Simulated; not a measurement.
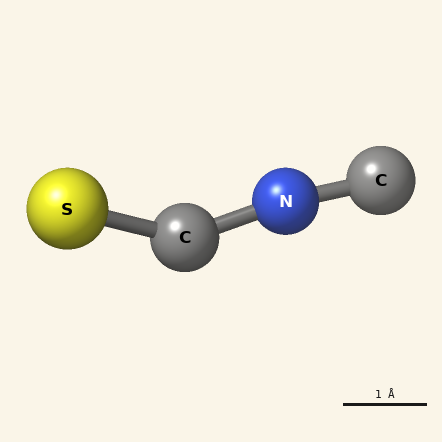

The picture comes from a calculation with the program.

Rendered structure (ball-and-stick style).

Charge 0, doublet.

Give the formula.

C2NS, 4 atoms: 2 carbon, 1 nitrogen and 1 sulfur.

How many bonds of each kind are drawn?

2 C–N, 1 C–S. Sticks follow a distance rule.

Run time: the PBE0-D4/def2-TZVP run behind this (4 atoms in its input) took 26 s on 2 threads of Arm Neoverse V2. The host was shared with other jobs. The program was a development build.
